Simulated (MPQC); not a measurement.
# C8H18 (2,4-dimethylhexane): MP2/MINI (Huzinaga)

Aim: the energy change on altering one bond length of C8H18 (2,4-dimethylhexane) at MP2/MINI (Huzinaga), from 2 runs. 

Program for the calculation: MPQC 2.3.1.

### 1 The system as given

C8H18 has 26 atoms, charge 0, and is taken as a singlet. As SMILES, `CCC(C)CC(C)C`. Geometry: relaxed at PBE0-D4/def2-TZVP. This is one conformer, not always the lowest.

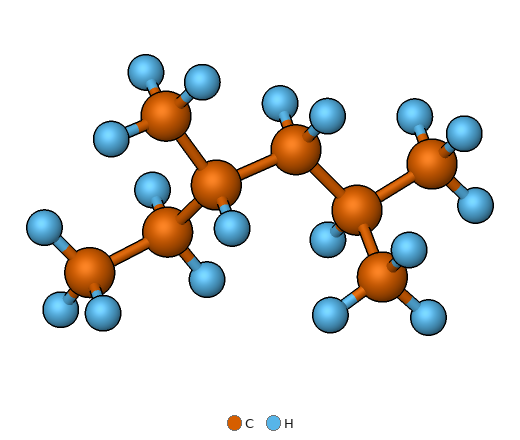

The structure, seen from a chosen angle (carbon orange, hydrogen blue).

### 2 The energy at MP2/MINI (Huzinaga)

File job.in:

```
% emacs should use -*- KeyVal -*- mode
molecule<Molecule>: (
  symmetry = auto
  unit = angstrom
  { atoms geometry } = {
    C  [ -0.034400      -2.615700      -1.547600 ]
    C  [ -0.104200      -1.123900      -1.266300 ]
    C  [ -0.588200      -0.764500       0.136500 ]
    C  [ -1.987900      -1.298500       0.409600 ]
    C  [ -0.565800       0.743900       0.377200 ]
    C  [ 0.774000       1.459100       0.218600 ]
    C  [ 0.600500       2.946300       0.492900 ]
    C  [ 1.850700       0.870600       1.118500 ]
    H  [ 0.401900      -2.809000      -2.530300 ]
    H  [ -1.020500      -3.084100      -1.531500 ]
    H  [ 0.586400      -3.126000      -0.804900 ]
    H  [ 0.889800      -0.693500      -1.421800 ]
    H  [ -0.761600      -0.638900      -1.999700 ]
    H  [ 0.093500      -1.238700       0.855200 ]
    H  [ -2.326800      -1.009000       1.407700 ]
    H  [ -2.033100      -2.387400       0.350100 ]
    H  [ -2.704200      -0.893600      -0.313100 ]
    H  [ -1.293900       1.212100      -0.298700 ]
    H  [ -0.935000       0.936600       1.393500 ]
    H  [ 1.104500       1.353100      -0.821700 ]
    H  [ 1.535700       3.491200       0.340200 ]
    H  [ 0.282800       3.115100       1.526900 ]
    H  [ -0.156300       3.386400      -0.162100 ]
    H  [ 2.066200      -0.172100       0.875000 ]
    H  [ 2.784900       1.430700       1.027500 ]
    H  [ 1.541100       0.910000       2.168100 ]
  }
)
basis<GaussianBasisSet>: (
  name = "MINI (Huzinaga)"
  molecule = $:molecule
  puream = no
)
mpqc: (
  checkpoint = no
  savestate = no
  restart = no
  do_energy = yes
  do_gradient = no
  optimize = no
  mole<MBPT2>: (
    molecule = $:molecule
    basis = $:basis
    memory = 1000000000
    method = mp
    nfzc = 8
    reference<CLHF>: (
      molecule = $:molecule
      basis = $:basis
      total_charge = 0
      memory = 1000000000
      print_evals = yes
      maxiter = 60
      guess_wavefunction<CLHF>: (
        molecule = $:molecule
        total_charge = 0
        memory = 1000000000
        value_accuracy = 1e-3
        basis<GaussianBasisSet>: (
          name = "STO-3G"
          molecule = $:molecule
        )
      )
    )
  )
)
```

Command:

```
$ mpqc job.in > job.out
```

Standard output, shortened:

```text
MPQC: Massively Parallel Quantum Chemistry
[...]
      CLSCF::init: total charge = 0
[...]
      nbasis = 58
[...]
      iter     1 energy = -308.6767847763 delta = 1.98752e-01
[...]
  LUMO is    34   A =   0.362365
  total scf energy = -310.8116825232
[...]
  MP2 correlation energy [au]:         -0.389577655141
  MP2 energy [au]:                   -311.201260178374
Value of the MolecularEnergy: -311.2012601784
[...]
        symmetry = c1
[...]
```

It took 29 s on 1 thread of Arm Neoverse V1, shared host; peak memory 0.3 GiB.

### 3 The distorted shape

File run.in:

```
% emacs should use -*- KeyVal -*- mode
molecule<Molecule>: (
  symmetry = auto
  unit = angstrom
  { atoms geometry } = {
    C  [ 0.031319      -2.664184      -1.474284 ]
    C  [ -0.038481      -1.172384      -1.192984 ]
    C  [ -0.522481      -0.812984       0.209816 ]
    C  [ -1.922181      -1.346984       0.482916 ]
    C  [ -0.500081       0.695416       0.450516 ]
    C  [ 0.839719       1.410616       0.291916 ]
    C  [ 0.666219       2.897816       0.566216 ]
    C  [ 1.916419       0.822116       1.191816 ]
    H  [ 0.467619      -2.857484      -2.456984 ]
    H  [ -0.954781      -3.132584      -1.458184 ]
    H  [ 0.652119      -3.174484      -0.731584 ]
    H  [ 0.955519      -0.741984      -1.348484 ]
    H  [ -0.761600      -0.638900      -1.999700 ]
    H  [ 0.159219      -1.287184       0.928516 ]
    H  [ -2.261081      -1.057484       1.481016 ]
    H  [ -1.967381      -2.435884       0.423416 ]
    H  [ -2.638481      -0.942084      -0.239784 ]
    H  [ -1.228181       1.163616      -0.225384 ]
    H  [ -0.869281       0.888116       1.466816 ]
    H  [ 1.170219       1.304616      -0.748384 ]
    H  [ 1.601419       3.442716       0.413516 ]
    H  [ 0.348519       3.066616       1.600216 ]
    H  [ -0.090581       3.337916      -0.088784 ]
    H  [ 2.131919      -0.220584       0.948316 ]
    H  [ 2.850619       1.382216       1.100816 ]
    H  [ 1.606819       0.861516       2.241416 ]
  }
)
basis<GaussianBasisSet>: (
  name = "MINI (Huzinaga)"
  molecule = $:molecule
  puream = no
)
mpqc: (
  checkpoint = no
  savestate = no
  restart = no
  do_energy = yes
  do_gradient = no
  optimize = no
  mole<MBPT2>: (
    molecule = $:molecule
    basis = $:basis
    memory = 1000000000
    method = mp
    nfzc = 8
    reference<CLHF>: (
      molecule = $:molecule
      basis = $:basis
      total_charge = 0
      memory = 1000000000
      print_evals = yes
      maxiter = 60
      guess_wavefunction<CLHF>: (
        molecule = $:molecule
        total_charge = 0
        memory = 1000000000
        value_accuracy = 1e-3
        basis<GaussianBasisSet>: (
          name = "STO-3G"
          molecule = $:molecule
        )
      )
    )
  )
)
```

Command:

```
$ mpqc run.in > run.out
```

Standard output, shortened:

```text
MPQC: Massively Parallel Quantum Chemistry
[...]
      CLSCF::init: total charge = 0
[...]
      nbasis = 58
[...]
      iter     1 energy = -308.6520181555 delta = 1.98852e-01
[...]
  LUMO is    34   A =   0.341266
  total scf energy = -310.8153397770
[...]
  MP2 correlation energy [au]:         -0.392152634841
  MP2 energy [au]:                   -311.207492411882
Value of the MolecularEnergy: -311.2074924119
[...]
        symmetry = c1
[...]
```

It took 32 s on 1 thread of Arm Neoverse V1, shared host; peak memory 0.34 GiB.

### 4 What came out

At MP2/MINI (Huzinaga), 8 core orbitals frozen:

| quantity | value |
| --- | --- |
| first shape: total energy | -311.20126 Eh |
| first shape: HOMO energy (Hartree–Fock orbitals) | -13.60 eV |
| first shape: LUMO energy (Hartree–Fock orbitals) | 9.86 eV |
| first shape: HOMO–LUMO gap (Hartree–Fock orbitals) | 23.46 eV |
| first shape: correlation energy (8 core orbitals frozen) | -389.6 mEh |
| distorted shape: total energy | -311.20749 Eh |
| distorted shape: HOMO energy (Hartree–Fock orbitals) | -13.54 eV |
| distorted shape: LUMO energy (Hartree–Fock orbitals) | 9.29 eV |
| distorted shape: HOMO–LUMO gap (Hartree–Fock orbitals) | 22.83 eV |
| distorted shape: correlation energy (8 core orbitals frozen) | -392.2 mEh |
| energy change with the C2–H13 bond stretched from 1.098 to 1.208 Å | -0.170 eV |

What this shows: With the C2–H13 bond stretched from 1.098 to 1.208 Å the energy falls by 0.17 eV (16.4 kJ/mol). The first shape isn't relaxed at this level, so the change isn't measured from a minimum. The minimal basis adds a large error of its own.
